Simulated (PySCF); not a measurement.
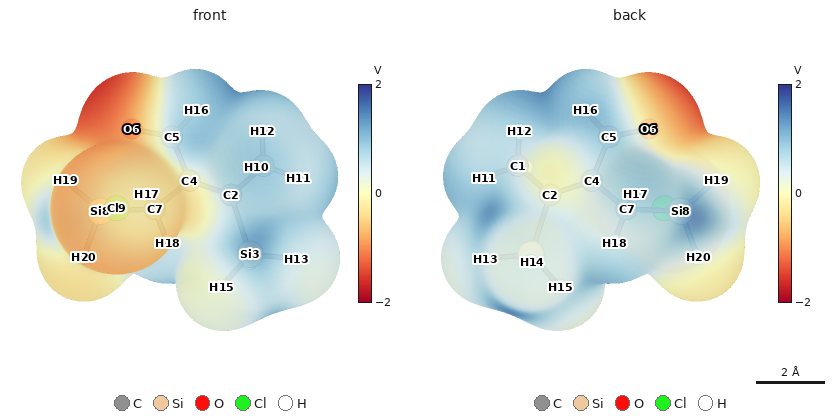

*C₅H₁₁ClOSi₂ (SMILES C/C([SiH3])=C(\C=O)C[SiH2]Cl). The molecular electrostatic potential painted on the density surface at 0.002 e/bohr³, seen from the front and from behind; the colour scale runs from red (negative) to blue (positive).*

Geometry: GFN2-xTB.

Computed with PySCF 2.14.0, PBE0/pcSseg-1, SCF density, gas phase, non-relativistic.

Input file:

```
{"job": {"kind": "nmr", "xc": "PBE0", "basis": "pcSseg-1"}, "charge": 0, "multiplicity": 1}
C     -1.961321    -0.128697     1.567649
C     -1.112047     0.156562     0.365537
Si    -1.563091     1.706925    -0.633644
C     -0.034091    -0.593354     0.053033
C      0.418339    -1.722721     0.851859
O      1.554799    -2.143414     0.795236
C      0.901113    -0.308802    -1.075185
Si     2.713408    -0.147853    -0.463892
Cl     2.698237     0.658316     1.388769
H     -1.489449     0.291247     2.456691
H     -2.939811     0.333814     1.464870
H     -2.102126    -1.194356     1.737247
H     -2.762419     2.287882    -0.026718
H     -1.863098     1.321475    -2.015904
H     -0.471338     2.679372    -0.585172
H     -0.308283    -2.198492     1.528760
H      0.865093    -1.141835    -1.779305
H      0.597889     0.585458    -1.613868
H      3.552168    -1.329879    -0.548062
H      3.300877     0.899032    -1.315172
```

Command:

```sh
OMP_NUM_THREADS=1 python probes_run.py task.json out
```

### Describe the electrostatic potential map.

The most negative region (about −1.5 V) lies over O6, the most positive (about +1.3 V) over Si3, Si8, H12 and H16. O6 is a likely acceptor of a hydrogen bond.

Timing: the PBE0/pcSseg-1 NMR shielding run behind this (20 atoms in its input) took 2 min (wall time) on one thread of Arm Neoverse N1, with a peak memory of 1 GiB. The host was shared, so the time is rough.
